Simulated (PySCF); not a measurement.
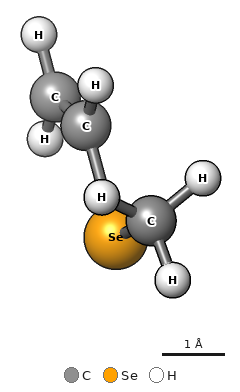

This is the input geometry for a relaxation of C$_{3}$H$_{6}$Se. The picture is a ball-and-stick view, seen from a free direction.

The start comes from GFN2-xTB. Its atoms were then displaced at random by about 0.01 Å.

Level of theory: PBE0-D3(BJ)/def2-SVP geometry optimisation, gas phase (PySCF 2.14.0, density-fitted response routines).

```xyz
10

C     2.1007   -0.7710    0.1634
C     0.8362   -0.2920    0.2309
Se   -0.3030    0.0127   -1.2767
C    -1.8082    0.6528   -0.2750
H     2.5400   -0.9896   -0.7946
H     2.6710   -0.8910    1.0422
H     0.3775   -0.0469    1.1745
H    -2.1696   -0.1289    0.3933
H    -1.5742    1.5499    0.3057
H    -2.6199    0.8831   -0.9849
```

What does the optimiser find from here?

Answer. The energy falls by 0.073 eV in 4 geometry steps. The largest move after the best rigid fit is that of H7, 0.16 Å. By element the largest moves are H 0.16 Å, Se 0.13 Å, C 0.07 Å. Among the contacts that change: C1–H6 1.055 → 1.092 Å, C2–Se3 1.914 → 1.890 Å, Se3–C4 1.918 → 1.941 Å, C1–C2 1.354 → 1.335 Å. Among the angles between lasting bonds that change: C2–C1–H5 119.8° → 122.5°, H5–C1–H6 119.9° → 117.2°. The run took 20 s on 1 thread of Intel(R) Xeon(R) CPU @ 2.60GHz, on a shared host.

The structure at the end:

```xyz
10

C     2.1017   -0.7217    0.1422
C     0.8207   -0.3578    0.2335
Se   -0.3349   -0.1055   -1.2407
C    -1.8268    0.6688   -0.2696
H     2.6008   -0.8793   -0.8184
H     2.6976   -0.8717    1.0454
H     0.3476   -0.2051    1.2099
H    -2.2381   -0.0507    0.4510
H    -1.5209    1.5920    0.2397
H    -2.5972    0.9102   -1.0140
```

After the run, drawn alike:

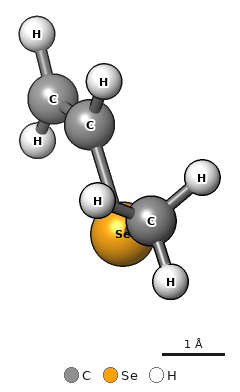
